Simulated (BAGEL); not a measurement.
**SiNH3OF (SMILES N[Si](O)F): ROHF/cc-pVDZ (density fitting with qzvpp-jkfit)**

Aim: the vertical doublet–quartet gap of SiNH3OF at ROHF/cc-pVDZ (density fitting with qzvpp-jkfit), from 2 runs. 

The calculation is run with BAGEL 1.2.2.

6 further runs of the same task are left out: 2 that didn't finish, 4 set aside as unsound or not needed.

### 1 Starting point

SiNH3OF has 7 atoms, charge 0, and is taken as a doublet. SMILES: `N[Si](O)F`. The shape is that of a PBE0-D4/def2-TZVP optimisation. This is one conformer, not always the lowest.

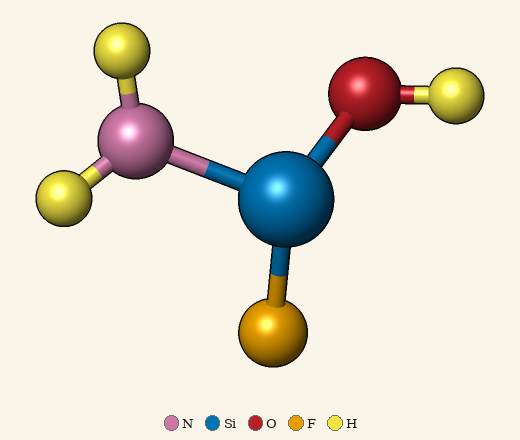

Viewed from a chosen angle; nitrogen pink, silicon blue, oxygen red, fluorine amber, hydrogen yellow.

### 2 A single-point energy at ROHF/cc-pVDZ (density fitting with qzvpp-jkfit)

File calc.json:

```json
{ "bagel" : [

{
  "title" : "molecule",
  "basis" : "cc-pvdz.json",
  "df_basis" : "qzvpp-jkfit",
  "angstrom" : "true",
  "geometry" : [
    { "atom" : "N", "xyz" : [   -0.466100,    1.085300,   -0.071800 ] },
    { "atom" : "Si", "xyz" : [    0.030000,   -0.446900,    0.480400 ] },
    { "atom" : "O", "xyz" : [    1.137400,   -0.972600,   -0.610500 ] },
    { "atom" : "F", "xyz" : [   -1.291300,   -1.355100,    0.497600 ] },
    { "atom" : "H", "xyz" : [    0.224000,    1.777900,   -0.314600 ] },
    { "atom" : "H", "xyz" : [   -1.310200,    1.502200,    0.286400 ] },
    { "atom" : "H", "xyz" : [    1.737400,   -1.658800,   -0.313200 ] }
  ]
},
{ "title" : "rohf", "nopen" : 1 },
{ "title" : "print", "file" : "orbitals.molden", "orbitals" : "true" }

]}
```

The basis set cc-pVDZ is read from a file made from the Basis Set Exchange's data (not shown).

Command:

```bash
$ BAGEL_NUM_THREADS=1 BAGEL calc.json > calc.out
```

The log of the run:

```text
* using 1 threads per process

  ===============================================================
  ===============================================================

  *** Geometry ***

  { "atom" : "N", "xyz" : [     -0.880801,      2.050920,     -0.135682 ] },
  { "atom" : "Si", "xyz" : [      0.056692,     -0.844519,      0.907824 ] },
  { "atom" : "O", "xyz" : [      2.149374,     -1.837948,     -1.153678 ] },
  { "atom" : "F", "xyz" : [     -2.440203,     -2.560768,      0.940328 ] },
  { "atom" : "H", "xyz" : [      0.423299,      3.359744,     -0.594508 ] },
  { "atom" : "H", "xyz" : [     -2.475919,      2.838747,      0.541218 ] },
  { "atom" : "H", "xyz" : [      3.283210,     -3.134678,     -0.591862 ] },

  Number of auxiliary basis functions:      413

  Since a DF basis is specified, we compute 2- and 3-index integrals:
    o Being stored without compression. Storage requirement is 0.019 GB

  Number of basis functions:       75
  Number of electrons      :       41

    * METHOD: MOLECULE                             0.13

  *** Open-shell HF ***

  === Nuclear Repulsion ===
   176.1400777151

      * DIIS with orbital gradients will be used.

  === ROHF iteration (cc-pvdz.json) ===
      0       -519.14005335          0.04577688           0.08
      1       -519.38735673          0.03104324           0.08
      2       -519.47459999          0.01795639           0.08
      3       -519.52463481          0.00137027           0.08
      4       -519.52545369          0.00057966           0.08
      5       -519.52566210          0.00020898           0.08
      6       -519.52570383          0.00006007           0.06
      7       -519.52572131          0.00001858           0.07
      8       -519.52572619          0.00000845           0.07
      9       -519.52572714          0.00000276           0.08
     10       -519.52572752          0.00000116           0.08
     11       -519.52572750          0.00000055           0.07
     12       -519.52572753          0.00000017           0.08
     13       -519.52572754          0.00000008           0.08
     14       -519.52572754          0.00000004           0.07
     15       -519.52572754          0.00000001           0.07
     16       -519.52572754          0.00000001           0.07
    * SCF iteration converged.

    * S^2 (ROHF) is 0.7500

    * Permanent dipole moment:
           (   -0.661963,    -0.524494,    -0.536889) a.u.

    * METHOD: ROHF                                 1.40

    * METHOD: PRINT                                0.01

  ===============================================================
```

It took 1.7 s on 1 thread of Intel Xeon 6975P-C (Granite Rapids), shared host; peak memory 0.093 GiB.

### 3 The quartet

File job.json:

```json
{ "bagel" : [

{
  "title" : "molecule",
  "basis" : "cc-pvdz.json",
  "df_basis" : "qzvpp-jkfit",
  "angstrom" : "true",
  "geometry" : [
    { "atom" : "N", "xyz" : [      -0.466100,       1.085300,      -0.071800 ] },
    { "atom" : "Si", "xyz" : [       0.030000,      -0.446900,       0.480400 ] },
    { "atom" : "O", "xyz" : [       1.137400,      -0.972600,      -0.610500 ] },
    { "atom" : "F", "xyz" : [      -1.291300,      -1.355100,       0.497600 ] },
    { "atom" : "H", "xyz" : [       0.224000,       1.777900,      -0.314600 ] },
    { "atom" : "H", "xyz" : [      -1.310200,       1.502200,       0.286400 ] },
    { "atom" : "H", "xyz" : [       1.737400,      -1.658800,      -0.313200 ] }
  ]
},

{ "title" : "rohf", "nopen" : 3 },

{ "title" : "print", "file" : "orbitals.molden", "orbitals" : "true" }

]}
```

The basis set cc-pVDZ is read from a file made from the Basis Set Exchange's data (not shown).

Command:

```bash
$ BAGEL_NUM_THREADS=1 BAGEL job.json > job.out
```

The log of the run:

```text
* using 1 threads per process

  ===============================================================
  ===============================================================

  *** Geometry ***

  { "atom" : "N", "xyz" : [     -0.880801,      2.050920,     -0.135682 ] },
  { "atom" : "Si", "xyz" : [      0.056692,     -0.844519,      0.907824 ] },
  { "atom" : "O", "xyz" : [      2.149374,     -1.837948,     -1.153678 ] },
  { "atom" : "F", "xyz" : [     -2.440203,     -2.560768,      0.940328 ] },
  { "atom" : "H", "xyz" : [      0.423299,      3.359744,     -0.594508 ] },
  { "atom" : "H", "xyz" : [     -2.475919,      2.838747,      0.541218 ] },
  { "atom" : "H", "xyz" : [      3.283210,     -3.134678,     -0.591862 ] },

  Number of auxiliary basis functions:      413

  Since a DF basis is specified, we compute 2- and 3-index integrals:
    o Being stored without compression. Storage requirement is 0.019 GB

  Number of basis functions:       75
  Number of electrons      :       41

    * METHOD: MOLECULE                             0.16

  *** Open-shell HF ***

  === Nuclear Repulsion ===
   176.1400777151

      * DIIS with orbital gradients will be used.

  === ROHF iteration (cc-pvdz.json) ===
      0       -518.96710809          0.03678645           0.08
      1       -519.15596281          0.02677161           0.08
      2       -519.22312717          0.01621337           0.08
      3       -519.26746111          0.00141257           0.08
      4       -519.26859731          0.00060746           0.08
      5       -519.26884951          0.00022660           0.08
      6       -519.26890930          0.00009818           0.08
      7       -519.26892687          0.00005610           0.08
      8       -519.26892992          0.00002856           0.08
      9       -519.26893231          0.00001512           0.08
     10       -519.26893273          0.00000835           0.08
     11       -519.26893279          0.00000423           0.08
     12       -519.26893288          0.00000241           0.08
     13       -519.26893294          0.00000163           0.08
     14       -519.26893298          0.00000120           0.08
     15       -519.26893301          0.00000096           0.08
     16       -519.26893302          0.00000070           0.07
     17       -519.26893304          0.00000046           0.06
     18       -519.26893304          0.00000023           0.06
     19       -519.26893303          0.00000013           0.07
     20       -519.26893302          0.00000008           0.08
     21       -519.26893302          0.00000005           0.08
     22       -519.26893302          0.00000003           0.07
     23       -519.26893302          0.00000002           0.07
     24       -519.26893302          0.00000001           0.07
     25       -519.26893302          0.00000001           0.07
     26       -519.26893302          0.00000001           0.07
    * SCF iteration converged.

    * S^2 (ROHF) is 3.7500

    * Permanent dipole moment:
           (   -0.946553,     0.763458,    -0.469986) a.u.

    * METHOD: ROHF                                 2.21

    * METHOD: PRINT                                0.01

  ===============================================================
```

Run time: 2.5 s. Hardware: 1 thread of Intel Xeon 6975P-C (Granite Rapids), shared host; peak memory 0.093 GiB.

### 4 Summary of results

At ROHF/cc-pVDZ (density fitting with qzvpp-jkfit):

| quantity | value |
| --- | --- |
| doublet: total energy | -519.52573 Eh |
| doublet: dipole moment | 2.54 D |
| doublet: ⟨S²⟩ | 0.750 |
| quartet: total energy | -519.26893 Eh |
| quartet: dipole moment | 3.31 D |
| quartet: ⟨S²⟩ | 3.750 |
| vertical energy of the quartet above the doublet | 6.988 eV |

At this shape the quartet lies 6.99 eV (674 kJ/mol) above the doublet.
